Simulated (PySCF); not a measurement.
# C3H4O3Si: what the fields show

Input file:

```
{"job": {"kind": "nmr", "xc": "PBE0", "basis": "pcSseg-1"}, "charge": 0, "multiplicity": 1}
O      2.524161    -0.929462     0.115302
C      1.753015    -0.014256     0.006849
C      0.422771    -0.104793    -0.635950
O     -0.211428     1.174992    -0.793154
C     -1.326798     1.085516    -0.032314
O     -2.126844     1.956677     0.122205
Si    -1.016910    -0.756547     0.533134
H      1.966534     0.985998     0.429799
H      0.492319    -0.613508    -1.599901
H     -1.836355    -1.787719    -0.088945
H     -0.635040    -0.994229     1.917011
```

Command:

```sh
OMP_NUM_THREADS=1 python probes_run.py task.json out
```

Geometry: GFN2-xTB.

All numbers below come from PBE0/pcSseg-1, SCF density, gas phase, non-relativistic (PySCF).

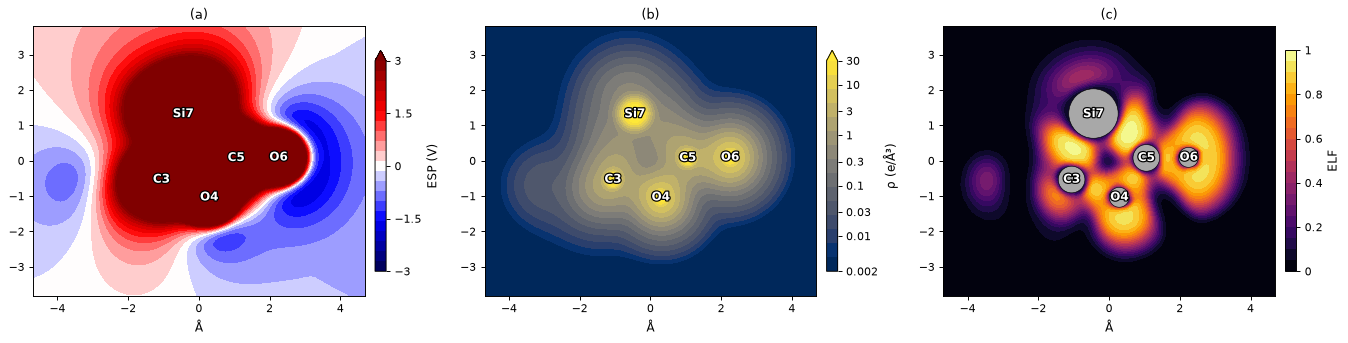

Figure 1. (a) electrostatic potential; (b) electron density; (c) electron localisation function on the plane of atoms O6, C5 and Si7. Grey discs cover the atomic cores in the ELF map.

Question: Interpret the plot.

Answer: The plane passes through C, O and Si nuclei. C–O (1.19 Å): the density is about 3.4 e/Å³ at the midpoint; the ELF peaks at about 0.85 between the atoms: a short, multiple covalent bond. C–Si (1.95 Å): ρ is about 0.86 e/Å³ halfway; the ELF peaks at about 0.95 between the atoms; a shared electron pair. C–O (1.35 Å): ρ at the midpoint is about 2.4 e/Å³, with its minimum of 2.1 e/Å³ about 0.5 Å from C; the ELF peaks at about 0.85 between the atoms (a shared but strongly polarised pair). The ELF also peaks beside O4 and O6, away from the bonds: lone-pair regions. In this plane, outside the dense part of the molecule, the potential is most negative (−1.8 V) near O6.

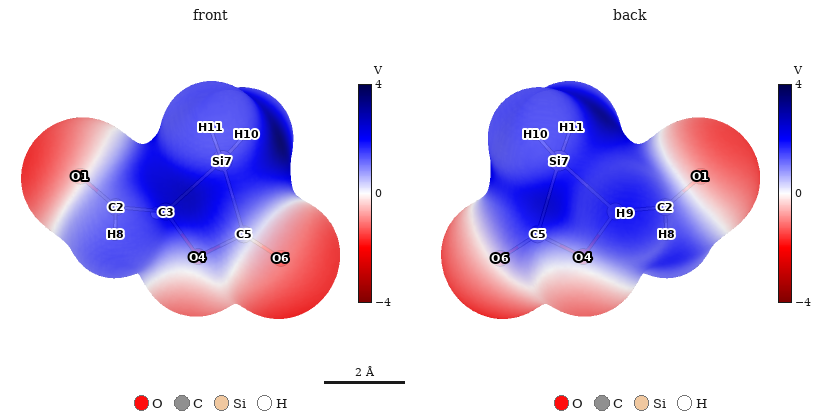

Figure 2. The electrostatic potential painted on the density surface at 0.004 e/bohr³, seen from the front and from behind; the colour scale runs from red (negative) to blue (positive).

Question: Describe the electrostatic potential map.

Answer: The most negative region (about −1.7 V, or −39 kcal/mol for a unit charge) lies over O6, the most positive (about +3.4 V, or +78 kcal/mol for a unit charge) over Si7. O6 is a likely acceptor of a hydrogen bond.

Question: How polar is the molecule by this calculation?

Answer: Its dipole moment is 2.66 D.

Run time: the PBE0/pcSseg-1 NMR shielding run behind this (11 atoms in its input) took 34 s of wall time on one thread of Arm Neoverse N1, with a peak memory of 0.7 GiB. The host was shared with other jobs.
